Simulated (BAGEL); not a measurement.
**C3H5 (SMILES C=[C]C) at ROHF/aug-cc-pVDZ (density fitting with qzvpp-jkfit)**

Aim: the energy change on altering one bond length of C3H5 at ROHF/aug-cc-pVDZ (density fitting with qzvpp-jkfit), from 2 runs. 

The calculation is run with BAGEL 1.2.2.

**1. Starting point**

C3H5: 8 atoms, total charge 0, spin state doublet. As SMILES, `C=[C]C`. Geometry: relaxed at PBE0-D4/def2-TZVP.

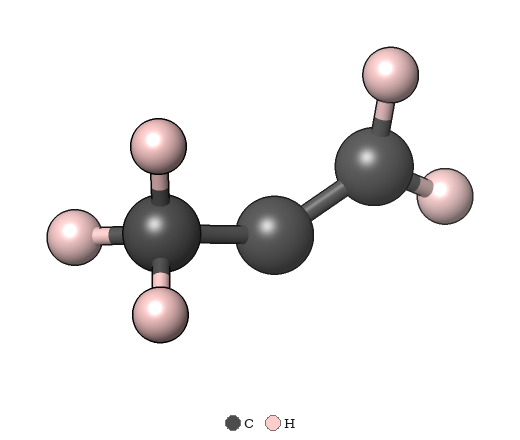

Viewed from a chosen angle; carbon dark grey, hydrogen pink.

**2. A single-point energy at ROHF/aug-cc-pVDZ (density fitting with qzvpp-jkfit)**

calc.json reads:

```json
{ "bagel" : [

{
  "title" : "molecule",
  "basis" : "aug-cc-pvdz.json",
  "df_basis" : "qzvpp-jkfit",
  "angstrom" : true,
  "geometry" : [
    { "atom" : "C", "xyz" : [   -0.944900,    0.679700,   -0.871400 ] },
    { "atom" : "C", "xyz" : [   -0.231700,   -0.311600,   -0.412400 ] },
    { "atom" : "C", "xyz" : [    0.746600,   -0.607400,    0.629200 ] },
    { "atom" : "H", "xyz" : [   -1.620800,    0.568300,   -1.714200 ] },
    { "atom" : "H", "xyz" : [   -0.890800,    1.674900,   -0.420600 ] },
    { "atom" : "H", "xyz" : [    0.963600,    0.287000,    1.231000 ] },
    { "atom" : "H", "xyz" : [    1.687700,   -0.960800,    0.199000 ] },
    { "atom" : "H", "xyz" : [    0.382300,   -1.387300,    1.303800 ] }
  ]
},
{
  "title" : "rohf",
  "nopen" : 1
},
{
  "title" : "print",
  "file" : "orbitals.molden",
  "orbitals" : true
}

]}
```

The basis set aug-cc-pVDZ is read from a file made from the Basis Set Exchange's data (not shown).

The run is started by

```
$ BAGEL_NUM_THREADS=1 BAGEL calc.json > calc.out
```

The log of the run:

```text
* using 1 threads per process

  ===============================================================
  ===============================================================

  *** Geometry ***

  { "atom" : "C", "xyz" : [     -1.785602,      1.284447,     -1.646707 ] },
  { "atom" : "C", "xyz" : [     -0.437850,     -0.588839,     -0.779323 ] },
  { "atom" : "C", "xyz" : [      1.410870,     -1.147820,      1.189016 ] },
  { "atom" : "H", "xyz" : [     -3.062868,      1.073931,     -3.239369 ] },
  { "atom" : "H", "xyz" : [     -1.683368,      3.165102,     -0.794819 ] },
  { "atom" : "H", "xyz" : [      1.820940,      0.542351,      2.326253 ] },
  { "atom" : "H", "xyz" : [      3.189291,     -1.815649,      0.376055 ] },
  { "atom" : "H", "xyz" : [      0.722442,     -2.621617,      2.463825 ] },

  Number of auxiliary basis functions:      315

  Since a DF basis is specified, we compute 2- and 3-index integrals:
    o Being stored without compression. Storage requirement is 0.033 GB

  Number of basis functions:      114
  Number of electrons      :       23

    * METHOD: MOLECULE                             0.12

  *** Open-shell HF ***

  === Nuclear Repulsion ===
    64.0732578669

      * DIIS with orbital gradients will be used.

  === ROHF iteration (aug-cc-pvdz.json) ===
      0       -116.23357305          0.03298927           0.07
      1       -116.40816208          0.01514862           0.07
      2       -116.43476564          0.00557666           0.07
      3       -116.43956668          0.00159246           0.07
      4       -116.44034222          0.00044864           0.07
      5       -116.44055664          0.00018938           0.07
      6       -116.44058560          0.00004555           0.07
      7       -116.44060403          0.00001493           0.07
      8       -116.44060786          0.00000521           0.07
      9       -116.44060901          0.00000163           0.07
     10       -116.44060922          0.00000070           0.07
     11       -116.44060926          0.00000025           0.06
     12       -116.44060929          0.00000012           0.06
     13       -116.44060930          0.00000005           0.06
     14       -116.44060930          0.00000002           0.06
     15       -116.44060931          0.00000001           0.07
    * SCF iteration converged.

    * S^2 (ROHF) is 0.7500

    * Permanent dipole moment:
           (   -0.215424,    -0.048048,    -0.273295) a.u.

    * METHOD: ROHF                                 1.16

    * METHOD: PRINT                                0.01

  ===============================================================
```

Run time: 1.7 s. Hardware: 1 thread of Intel Xeon 6975P-C (Granite Rapids), shared host; peak memory 0.097 GiB.

**3. The distorted shape, same level**

hf.json reads:

```json
{ "bagel" : [

{
  "title" : "molecule",
  "basis" : "aug-cc-pvdz.json",
  "df_basis" : "qzvpp-jkfit",
  "angstrom" : "true",
  "geometry" : [
    { "atom" : "C", "xyz" : [   -1.205299,   -0.393577,   -1.593558 ] },
    { "atom" : "C", "xyz" : [   -0.492099,   -1.384877,   -1.134558 ] },
    { "atom" : "C", "xyz" : [    0.486201,   -1.680677,   -0.092958 ] },
    { "atom" : "H", "xyz" : [   -1.881199,   -0.504977,   -2.436358 ] },
    { "atom" : "H", "xyz" : [   -1.151199,    0.601623,   -1.142758 ] },
    { "atom" : "H", "xyz" : [    0.963600,    0.287000,    1.231000 ] },
    { "atom" : "H", "xyz" : [    1.427301,   -2.034077,   -0.523158 ] },
    { "atom" : "H", "xyz" : [    0.121901,   -2.460577,    0.581642 ] }
  ]
},
{
  "title" : "rohf",
  "nopen" : 1
},
{
  "title" : "print",
  "file" : "orbitals.molden",
  "orbitals" : "true"
}

]}
```

The basis set aug-cc-pVDZ is read from a file made from the Basis Set Exchange's data (not shown).

The run is started by

```
$ BAGEL_NUM_THREADS=1 BAGEL hf.json > hf.out
```

The log of the run:

```text
* using 1 threads per process

  ===============================================================
  ===============================================================

  *** Geometry ***

  { "atom" : "C", "xyz" : [     -2.277685,     -0.743753,     -3.011388 ] },
  { "atom" : "C", "xyz" : [     -0.929932,     -2.617038,     -2.144004 ] },
  { "atom" : "C", "xyz" : [      0.918787,     -3.176019,     -0.175665 ] },
  { "atom" : "H", "xyz" : [     -3.554951,     -0.954268,     -4.604049 ] },
  { "atom" : "H", "xyz" : [     -2.175451,      1.136903,     -2.159500 ] },
  { "atom" : "H", "xyz" : [      1.820940,      0.542351,      2.326253 ] },
  { "atom" : "H", "xyz" : [      2.697208,     -3.843848,     -0.988625 ] },
  { "atom" : "H", "xyz" : [      0.230360,     -4.649817,      1.099144 ] },

  Number of auxiliary basis functions:      315

  Since a DF basis is specified, we compute 2- and 3-index integrals:
    o Being stored without compression. Storage requirement is 0.033 GB

  Number of basis functions:      114
  Number of electrons      :       23

    * METHOD: MOLECULE                             0.10

  *** Open-shell HF ***

  === Nuclear Repulsion ===
    61.4668988069

      * DIIS with orbital gradients will be used.

  === ROHF iteration (aug-cc-pvdz.json) ===
      0       -116.00489322          0.03357228           0.06
      1       -116.20066706          0.02502624           0.07
      2       -116.26015709          0.01288842           0.08
      3       -116.29208513          0.00470199           0.07
      4       -116.30105261          0.00303214           0.07
      5       -116.31019974          0.00161359           0.07
      6       -116.31235505          0.00043904           0.07
      7       -116.31298555          0.00015913           0.07
      8       -116.31291600          0.00006583           0.07
      9       -116.31291242          0.00002938           0.06
     10       -116.31291827          0.00001130           0.08
     11       -116.31291900          0.00000483           0.06
     12       -116.31292026          0.00000233           0.06
     13       -116.31292032          0.00000085           0.07
     14       -116.31292028          0.00000043           0.07
     15       -116.31292018          0.00000010           0.07
     16       -116.31292015          0.00000006           0.07
     17       -116.31292015          0.00000002           0.06
     18       -116.31292016          0.00000001           0.07
    * SCF iteration converged.

    * S^2 (ROHF) is 0.7500

    * Permanent dipole moment:
           (    0.041269,    -0.000818,     0.048048) a.u.

    * METHOD: ROHF                                 1.37

    * METHOD: PRINT                                0.01

  ===============================================================
```

Run time: 1.8 s. Hardware: 1 thread of Intel Xeon 6975P-C (Granite Rapids), shared host; peak memory 0.096 GiB.

**4. Summary of results**

At ROHF/aug-cc-pVDZ (density fitting with qzvpp-jkfit):

| quantity | value |
| --- | --- |
| first shape: total energy | -116.44061 Eh |
| first shape: dipole moment | 0.89 D |
| first shape: ⟨S²⟩ | 0.750 |
| distorted shape: total energy | -116.31292 Eh |
| distorted shape: dipole moment | 0.16 D |
| distorted shape: ⟨S²⟩ | 0.750 |
| energy change with the C3–H6 bond stretched from 1.100 to 2.419 Å | 3.475 eV |

In words: With the C3–H6 bond stretched from 1.100 to 2.419 Å the energy rises by 3.47 eV (335 kJ/mol). The first shape isn't relaxed at this level, so the change isn't measured from a minimum.
